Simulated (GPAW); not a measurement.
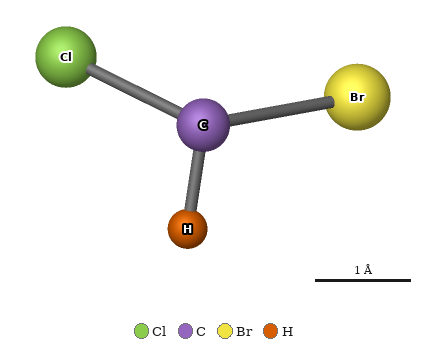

The starting structure (ball-and-stick view, seen at a tilt).

# Molecular dynamics of CHBrCl (charge −1)

- system: CHBrCl, charge −1, SMILES Cl[CH-]Br
- method: PBE/dzp, RKS, dispersion D4, scalar-relativistic datasets (GPAW 26.7.0)

The geometry comes from this level: GFN2-xTB.

**What the program printed**
```
DeprecationWarning: Use thermalize_momenta
Time[ps]      Etot[eV]     Epot[eV]     Ekin[eV]    T[K]
0.0000         -14.0024     -14.1939       0.1914   370.2
0.0005         -14.0025     -14.2083       0.2058   398.0
0.0010         -14.0023     -14.2131       0.2107   407.6
0.0015         -14.0021     -14.2095       0.2074   401.1
0.0020         -14.0019     -14.2004       0.1984   383.8
0.0025         -14.0017     -14.1888       0.1871   361.9
0.0030         -14.0015     -14.1778       0.1763   341.0
0.0035         -14.0014     -14.1698       0.1684   325.8
0.0040         -14.0013     -14.1667       0.1653   319.7
0.0045         -14.0013     -14.1691       0.1678   324.6
0.0050         -14.0014     -14.1770       0.1756   339.6
0.0055         -14.0015     -14.1891       0.1876   362.8
0.0060         -14.0016     -14.2036       0.2020   390.6
0.0065         -14.0019     -14.2180       0.2161   418.0
0.0070         -14.0021     -14.2288       0.2267   438.4
0.0075         -14.0022     -14.2324       0.2302   445.2
0.0080         -14.0023     -14.2266       0.2244   434.0
0.0085         -14.0020     -14.2109       0.2089   404.0
0.0090         -14.0017     -14.1882       0.1865   360.7
0.0095         -14.0013     -14.1636       0.1622   313.8
0.0100         -14.0009     -14.1433       0.1423   275.3
0.0105         -14.0008     -14.1329       0.1321   255.5
0.0110         -14.0010     -14.1342       0.1332   257.6
0.0115         -14.0013     -14.1444       0.1431   276.7
0.0120         -14.0017     -14.1580       0.1563   302.3
0.0125         -14.0020     -14.1690       0.1670   323.0
0.0130         -14.0020     -14.1732       0.1712   331.1
0.0135         -14.0019     -14.1697       0.1678   324.5
0.0140         -14.0017     -14.1599       0.1582   305.9
0.0145         -14.0015     -14.1466       0.1452   280.7
0.0150         -14.0013     -14.1331       0.1318   255.0
```

**Trajectory as extended XYZ (Å, eV, eV/Å), 31 frames, from step=0 to step=30**
```
4
Properties=species:S:1:pos:R:3:forces:R:3 step=0 time_fs=0.0 energy=-14.19386 temperature=370.2
Cl    5.5000    5.7742    6.5599   -0.8704   0.0118  -0.1793
C     7.3366    5.7742    6.5599    0.7003  -0.9924   1.0797
Br    7.9342    7.7091    6.5599    0.2210   0.7695  -0.1830
H     7.5554    5.5000    5.5000   -0.0669   0.1752  -0.6937
4
Properties=species:S:1:pos:R:3:forces:R:3 step=1 time_fs=0.5 energy=-14.20828 temperature=398.0
Cl    5.5000    5.7754    6.5597   -0.8597   0.0112  -0.1482
C     7.3417    5.7749    6.5625    0.7237  -1.1434   0.5332
Br    7.9334    7.7084    6.5599    0.2393   0.8251  -0.1680
H     7.5511    5.5046    5.4805   -0.1275   0.2801  -0.1988
4
Properties=species:S:1:pos:R:3:forces:R:3 step=2 time_fs=1.0 energy=-14.21308 temperature=407.6
Cl    5.5000    5.7766    6.5595   -0.8468   0.0092  -0.1165
C     7.3470    5.7753    6.5653    0.7213  -1.2699   0.0271
Br    7.9327    7.7077    6.5598    0.2575   0.8796  -0.1514
H     7.5464    5.5098    5.4606   -0.1556   0.3428   0.2673
4
Properties=species:S:1:pos:R:3:forces:R:3 step=3 time_fs=1.5 energy=-14.20950 temperature=401.1
Cl    5.5000    5.7779    6.5593   -0.8302   0.0061  -0.0844
C     7.3525    5.7755    6.5680    0.7012  -1.3671  -0.4048
Br    7.9320    7.7070    6.5597    0.2754   0.9308  -0.1332
H     7.5413    5.5159    5.4413   -0.1695   0.3909   0.6578
4
Properties=species:S:1:pos:R:3:forces:R:3 step=4 time_fs=2.0 energy=-14.20036 temperature=383.8
Cl    5.4998    5.7791    6.5591   -0.8095   0.0018  -0.0521
C     7.3581    5.7755    6.5707    0.6702  -1.4356  -0.7686
Br    7.9312    7.7064    6.5596    0.2927   0.9777  -0.1138
H     7.5359    5.5229    5.4235   -0.1743   0.4212   0.9863
4
Properties=species:S:1:pos:R:3:forces:R:3 step=5 time_fs=2.5 energy=-14.18879 temperature=361.9
Cl    5.4997    5.7803    6.5589   -0.7844  -0.0041  -0.0201
C     7.3638    5.7751    6.5732    0.6184  -1.4737  -1.0730
Br    7.9305    7.7058    6.5595    0.3094   1.0193  -0.0933
H     7.5300    5.5309    5.4081   -0.1601   0.4223   1.2407
4
Properties=species:S:1:pos:R:3:forces:R:3 step=6 time_fs=3.0 energy=-14.17783 temperature=341.0
Cl    5.4994    5.7816    6.5587   -0.7564  -0.0115   0.0128
C     7.3696    5.7745    6.5755    0.5295  -1.4845  -1.3267
Br    7.9298    7.7052    6.5595    0.3256   1.0560  -0.0716
H     7.5238    5.5399    5.3957   -0.1326   0.4066   1.4244
4
Properties=species:S:1:pos:R:3:forces:R:3 step=7 time_fs=3.5 energy=-14.16985 temperature=325.8
Cl    5.4991    5.7828    6.5585   -0.7222  -0.0213   0.0430
C     7.3756    5.7735    6.5775    0.4313  -1.4749  -1.5151
Br    7.9291    7.7047    6.5594    0.3409   1.0852  -0.0499
H     7.5172    5.5499    5.3867   -0.0898   0.3725   1.5451
4
Properties=species:S:1:pos:R:3:forces:R:3 step=8 time_fs=4.0 energy=-14.16667 temperature=319.7
Cl    5.4988    5.7840    6.5583   -0.6869  -0.0324   0.0728
C     7.3816    5.7723    6.5792    0.3549  -1.4419  -1.6330
Br    7.9285    7.7042    6.5593    0.3559   1.1101  -0.0277
H     7.5104    5.5608    5.3814   -0.0473   0.3307   1.6056
4
Properties=species:S:1:pos:R:3:forces:R:3 step=9 time_fs=4.5 energy=-14.16913 temperature=324.6
Cl    5.4984    5.7853    6.5581   -0.6495  -0.0453   0.1003
C     7.3877    5.7707    6.5806    0.2744  -1.3881  -1.6867
Br    7.9278    7.7037    6.5592    0.3706   1.1297  -0.0055
H     7.5035    5.5725    5.3800    0.0093   0.2701   1.6096
4
Properties=species:S:1:pos:R:3:forces:R:3 step=10 time_fs=5.0 energy=-14.17703 temperature=339.6
Cl    5.4980    5.7865    6.5579   -0.6134  -0.0607   0.1254
C     7.3939    5.7689    6.5816    0.1555  -1.3189  -1.6755
Br    7.9271    7.7033    6.5591    0.3850   1.1439   0.0165
H     7.4966    5.5848    5.3824    0.0611   0.1995   1.5475
4
Properties=species:S:1:pos:R:3:forces:R:3 step=11 time_fs=5.5 energy=-14.18906 temperature=362.8
Cl    5.4975    5.7877    6.5577   -0.5731  -0.0770   0.1495
C     7.4001    5.7668    6.5824    0.0326  -1.2439  -1.6007
Br    7.9265    7.7029    6.5590    0.3987   1.1528   0.0387
H     7.4899    5.5976    5.3885    0.1080   0.1258   1.4285
4
Properties=species:S:1:pos:R:3:forces:R:3 step=12 time_fs=6.0 energy=-14.20359 temperature=390.6
Cl    5.4970    5.7889    6.5575   -0.5316  -0.0947   0.1714
C     7.4063    5.7645    6.5828   -0.0658  -1.1563  -1.4527
Br    7.9259    7.7025    6.5589    0.4118   1.1568   0.0609
H     7.4834    5.6107    5.3980    0.1577   0.0485   1.2420
4
Properties=species:S:1:pos:R:3:forces:R:3 step=13 time_fs=6.5 energy=-14.21803 temperature=418.0
Cl    5.4965    5.7902    6.5573   -0.4891  -0.1135   0.1915
C     7.4125    5.7619    6.5829   -0.1515  -1.0536  -1.2251
Br    7.9252    7.7022    6.5588    0.4243   1.1562   0.0830
H     7.4773    5.6239    5.4105    0.2136  -0.0322   0.9832
4
Properties=species:S:1:pos:R:3:forces:R:3 step=14 time_fs=7.0 energy=-14.22880 temperature=438.4
Cl    5.4959    5.7914    6.5572   -0.4448  -0.1333   0.2094
C     7.4186    5.7592    6.5827   -0.2547  -0.9320  -0.9133
Br    7.9246    7.7019    6.5587    0.4362   1.1516   0.1050
H     7.4718    5.6370    5.4253    0.2600  -0.1233   0.6273
4
Properties=species:S:1:pos:R:3:forces:R:3 step=15 time_fs=7.5 energy=-14.23238 temperature=445.2
Cl    5.4953    5.7926    6.5570   -0.3988  -0.1536   0.2252
C     7.4247    5.7562    6.5824   -0.3630  -0.8110  -0.5206
Br    7.9240    7.7016    6.5587    0.4477   1.1431   0.1272
H     7.4668    5.6499    5.4416    0.2998  -0.2116   0.1973
4
Properties=species:S:1:pos:R:3:forces:R:3 step=16 time_fs=8.0 energy=-14.22665 temperature=434.0
Cl    5.4947    5.7937    6.5569   -0.3521  -0.1738   0.2390
C     7.4307    5.7531    6.5820   -0.4484  -0.7004  -0.0632
Br    7.9235    7.7014    6.5586    0.4586   1.1318   0.1495
H     7.4625    5.6622    5.4585    0.3391  -0.2999  -0.2966
4
Properties=species:S:1:pos:R:3:forces:R:3 step=17 time_fs=8.5 energy=-14.21093 temperature=404.0
Cl    5.4940    5.7949    6.5568   -0.3057  -0.1935   0.2509
C     7.4367    5.7498    6.5815   -0.5303  -0.5902   0.4293
Br    7.9229    7.7012    6.5585    0.4691   1.1189   0.1718
H     7.4591    5.6738    5.4746    0.3739  -0.3916  -0.8267
4
Properties=species:S:1:pos:R:3:forces:R:3 step=18 time_fs=9.0 energy=-14.18823 temperature=360.7
Cl    5.4933    5.7961    6.5567   -0.2604  -0.2126   0.2607
C     7.4425    5.7464    6.5811   -0.6060  -0.4901   0.9049
Br    7.9223    7.7010    6.5584    0.4792   1.1052   0.1940
H     7.4566    5.6845    5.4887    0.3826  -0.4284  -1.3208
4
Properties=species:S:1:pos:R:3:forces:R:3 step=19 time_fs=9.5 energy=-14.16355 temperature=313.8
Cl    5.4926    5.7972    6.5566   -0.2166  -0.2312   0.2689
C     7.4482    5.7430    6.5810   -0.6637  -0.4041   1.2988
Br    7.9218    7.7009    6.5584    0.4893   1.0922   0.2159
H     7.4550    5.6942    5.4996    0.3908  -0.4815  -1.7584
4
Properties=species:S:1:pos:R:3:forces:R:3 step=20 time_fs=10.0 energy=-14.14327 temperature=275.3
Cl    5.4919    5.7984    6.5566   -0.1755  -0.2493   0.2756
C     7.4538    5.7394    6.5811   -0.6986  -0.3374   1.5443
Br    7.9213    7.7008    6.5583    0.4993   1.0806   0.2373
H     7.4543    5.7027    5.5064    0.3885  -0.5225  -2.0398
4
Properties=species:S:1:pos:R:3:forces:R:3 step=21 time_fs=10.5 energy=-14.13291 temperature=255.5
Cl    5.4912    5.7995    6.5565   -0.1358  -0.2668   0.2811
C     7.4592    5.7358    6.5814   -0.7369  -0.2857   1.5946
Br    7.9208    7.7008    6.5583    0.5091   1.0703   0.2580
H     7.4545    5.7099    5.5083    0.3805  -0.5428  -2.1165
4
Properties=species:S:1:pos:R:3:forces:R:3 step=22 time_fs=11.0 energy=-14.13417 temperature=257.6
Cl    5.4905    5.8006    6.5565   -0.1015  -0.2830   0.2851
C     7.4645    5.7321    6.5822   -0.7721  -0.2521   1.4387
Br    7.9203    7.7007    6.5582    0.5185   1.0620   0.2771
H     7.4557    5.7159    5.5051    0.3738  -0.5562  -1.9808
4
Properties=species:S:1:pos:R:3:forces:R:3 step=23 time_fs=11.5 energy=-14.14439 temperature=276.7
Cl    5.4897    5.8016    6.5565   -0.0712  -0.2979   0.2871
C     7.4697    5.7283    6.5832   -0.8070  -0.2243   1.0994
Br    7.9198    7.7007    6.5582    0.5278   1.0551   0.2944
H     7.4577    5.7205    5.4972    0.3661  -0.5651  -1.6674
4
Properties=species:S:1:pos:R:3:forces:R:3 step=24 time_fs=12.0 energy=-14.15804 temperature=302.3
Cl    5.4890    5.8027    6.5565   -0.0403  -0.3120   0.2881
C     7.4746    5.7246    6.5844   -0.8411  -0.1995   0.6311
Br    7.9193    7.7008    6.5582    0.5357   1.0458   0.3096
H     7.4606    5.7238    5.4852    0.3579  -0.5808  -1.2153
4
Properties=species:S:1:pos:R:3:forces:R:3 step=25 time_fs=12.5 energy=-14.16897 temperature=323.0
Cl    5.4882    5.8037    6.5566   -0.0109  -0.3244   0.2846
C     7.4795    5.7207    6.5857   -0.8824  -0.1573   0.1087
Br    7.9189    7.7008    6.5582    0.5427   1.0342   0.3210
H     7.4644    5.7257    5.4704    0.3511  -0.5938  -0.6985
4
Properties=species:S:1:pos:R:3:forces:R:3 step=26 time_fs=13.0 energy=-14.17319 temperature=331.1
Cl    5.4875    5.8047    6.5566    0.0185  -0.3360   0.2813
C     7.4841    5.7169    6.5871   -0.9207  -0.1108  -0.4051
Br    7.9185    7.7009    6.5582    0.5481   1.0180   0.3301
H     7.4690    5.7261    5.4539    0.3412  -0.6001  -0.1870
4
Properties=species:S:1:pos:R:3:forces:R:3 step=27 time_fs=13.5 energy=-14.16966 temperature=324.5
Cl    5.4868    5.8057    6.5567    0.0486  -0.3471   0.2763
C     7.4885    5.7130    6.5884   -0.9508  -0.0661  -0.8711
Br    7.9180    7.7010    6.5582    0.5521   0.9967   0.3360
H     7.4745    5.7251    5.4370    0.3339  -0.6116   0.2781
4
Properties=species:S:1:pos:R:3:forces:R:3 step=28 time_fs=14.0 energy=-14.15986 temperature=305.9
Cl    5.4860    5.8067    6.5568    0.0805  -0.3583   0.2695
C     7.4928    5.7091    6.5895   -0.9755  -0.0226  -1.2632
Br    7.9176    7.7012    6.5582    0.5546   0.9696   0.3385
H     7.4807    5.7227    5.4207    0.3224  -0.6119   0.6714
4
Properties=species:S:1:pos:R:3:forces:R:3 step=29 time_fs=14.5 energy=-14.14662 temperature=280.7
Cl    5.4853    5.8076    6.5569    0.1142  -0.3696   0.2605
C     7.4968    5.7052    6.5904   -0.9970   0.0215  -1.5740
Br    7.9173    7.7014    6.5582    0.5558   0.9368   0.3374
H     7.4877    5.7188    5.4060    0.3098  -0.5976   0.9844
4
Properties=species:S:1:pos:R:3:forces:R:3 step=30 time_fs=15.0 energy=-14.13315 temperature=255.0
Cl    5.4846    5.8085    6.5570    0.1490  -0.3819   0.2505
C     7.5007    5.7013    6.5909   -1.0215   0.0687  -1.8001
Br    7.9169    7.7016    6.5582    0.5559   0.8987   0.3335
H     7.4955    5.7135    5.3937    0.2869  -0.5866   1.2167
```

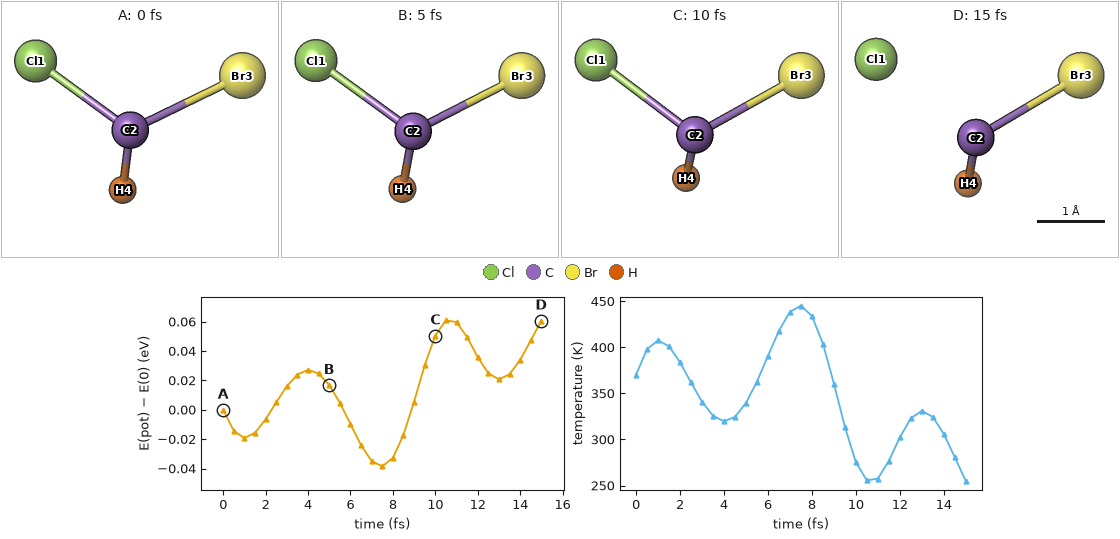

Frames of the molecular dynamics (ball-and-stick, seen at a tilt) above the curves, on which the letters mark them. The trajectory kept here has 31 frames over 15 fs. The temperature starts at 370 K, ranges from 255 to 445 K and averages 322 K over the second half. The potential energy ends 0.061 eV above its first value. After an unweighted best fit of the last frame on the first, the root-mean-square displacement is 0.12 Å.

This output came from the following input.

**Input file (run.py)**
```python
import numpy as np
from ase import units
from ase.calculators.mixing import SumCalculator
from ase.io.zmatrix import parse_zmatrix
from ase.md.velocitydistribution import MaxwellBoltzmannDistribution, Stationary, ZeroRotation
from ase.md.verlet import VelocityVerlet
from dftd4.ase import DFTD4
from gpaw import GPAW

# Structure
zmat = """
Cl
C 1 r2
Br 2 r3 1 a3
H 2 r4 1 a4 3 d4
"""
values = dict(r2=1.836598, r3=2.025107, a3=107.16192, r4=1.116456, a4=101.30328, d4=-104.50245)
atoms = parse_zmatrix(zmat, defs=values)
atoms.center(vacuum=5.5)

# Ground state
calc = GPAW(mode='lcao',
            xc='PBE',
            basis='dzp',
            h=0.2,
            symmetry='off',
            maxiter=100,
            charge=-1,
            txt='gs.txt')
atoms.calc = SumCalculator([DFTD4(method='PBE'), calc])

rng = np.random.default_rng(692)
MaxwellBoltzmannDistribution(atoms, temperature_K=500, rng=rng)
Stationary(atoms)
ZeroRotation(atoms)
dyn = VelocityVerlet(atoms, timestep=0.5 * units.fs, trajectory='md.traj', logfile='-')
dyn.run(30)
```

Run as:
```bash
python3 -u run.py | tee run.out
```

**Key numbers**

- outcome: finished
- mean temperature over the second half: 322 K
- trajectory: 31 frames kept, 15 fs
- basis functions (step not recorded): 44
- hardware: 1 thread of Intel Xeon (Granite Rapids), 64 GiB of memory available, shared host
- wall time: 2 min
- peak memory: 0.73 GiB

**Remarks**

The record of the run, not the program, notes: highest occupied level above vacuum. So short a trajectory is not equilibrated.
